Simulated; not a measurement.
## Electronic structure of C$_{2}$H$_{6}$NSi (SMILES C=C[SiH2][NH]) (doublet) in real space

```csv
atom,x (Å),y (Å),z (Å)
C,-0.0701,1.8045,0.4103
C,0.6247,0.7306,0.0454
Si,-0.1959,-0.8536,-0.4521
N,0.4685,-2.1813,0.4746
H,-1.1565,1.7966,0.4435
H,0.4087,2.7381,0.6925
H,1.7117,0.7904,0.0366
H,-1.6714,-0.6792,-0.3073
H,0.1122,-1.2036,-1.8722
H,-0.1489,-2.9936,0.5316
```

Geometry: PBE0-D4/def2-TZVP.

These are results of an electronic-structure code, UKS PBE0-D4/def2-TZVPP, not measurements.

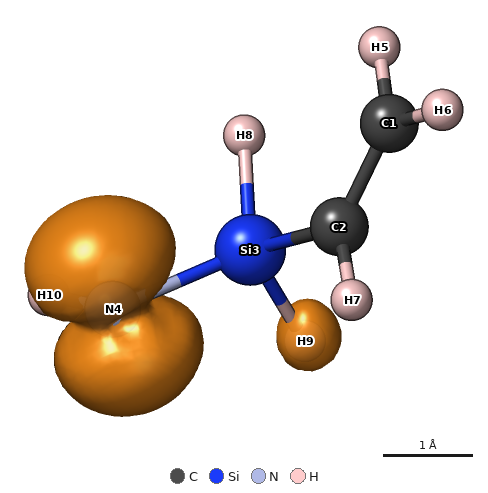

Figure 1. Isosurfaces of the spin density (α minus β) at +0.04 (orange) and −0.04 e/Å³ (purple), seen at an oblique angle.

> Describe the spin distribution.

The unpaired spin (1 electron) lies mostly on N4 (about 0.8), in electrons by Hirshfeld's partition.

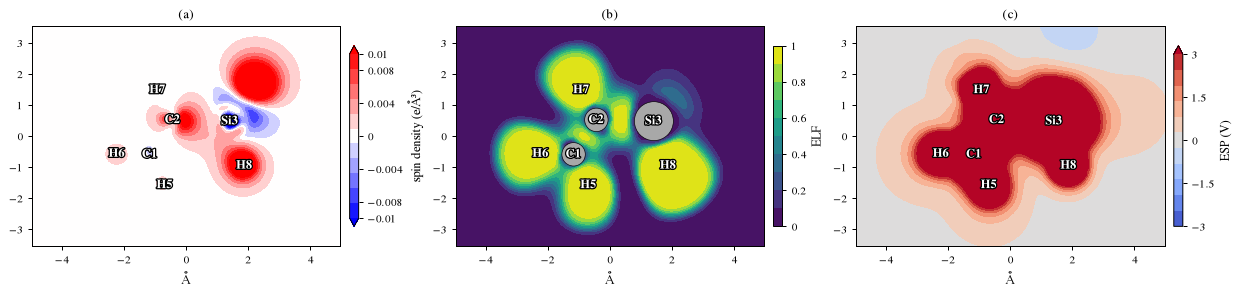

Figure 2. (a) spin density; (b) ELF; (c) electrostatic potential on the plane of atoms C2, C1 and H6. Grey discs cover the atomic cores in the ELF map.

> Read the bonding off the picture.

- Atoms in the plane: C, Si and H.
- C–C (1.33 Å): the ELF peaks at about 0.95 between the atoms; a short, multiple covalent bond.
- C–Si (1.85 Å): the ELF peaks at about 0.95 between the atoms, as expected for localised, covalent bonding.
- C–H (1.09 Å): the ELF climbs to about 1 towards the hydrogen, as it does in any bond to H (a covalent bond by its length).
- Si–H (1.49 Å): the ELF climbs to about 1 towards the hydrogen.
- In this plane, outside the dense part of the molecule, the potential is most negative (−0.4 V) near N4, which lies off the plane.

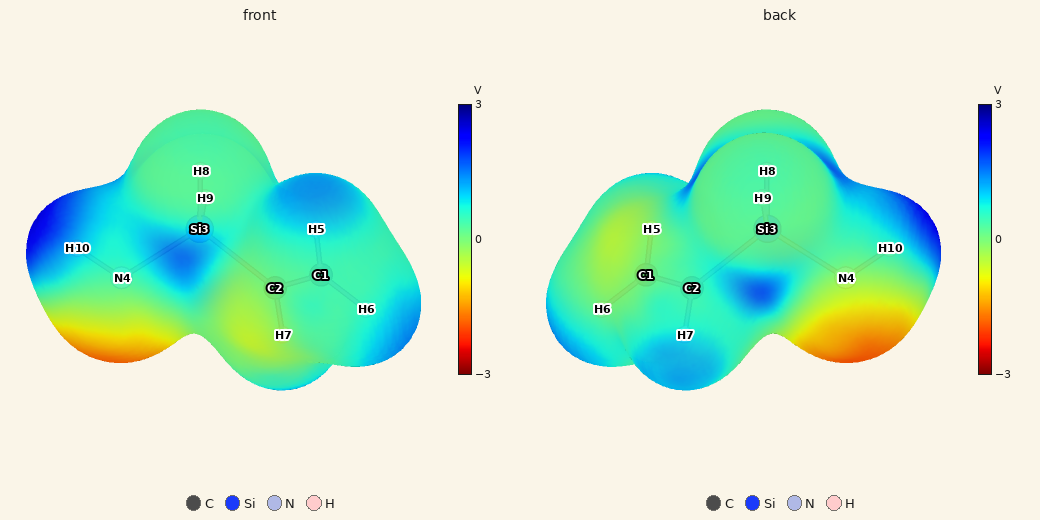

Figure 3. The molecular electrostatic potential painted on the density surface at 0.004 e/bohr³, seen from the front and from behind; red is negative and blue positive.

> Where is the surface potential most negative and most positive?

The most negative region (about −1.9 V) lies over N4, the most positive (about +2.4 V) over H10. N4 is a likely acceptor of a hydrogen bond.

Time and hardware: a run of the PBE0-D4/def2-TZVPP single point behind this (10 atoms in its input) needed 4.2 s (wall time) on 4 threads of Arm Neoverse V1. The command was `dft run in.yaml --threads 4 --pin off --events-out ev --progress --plain --max-ram 10444MiB`. The host was shared, so the time is rough. The program was a development build.
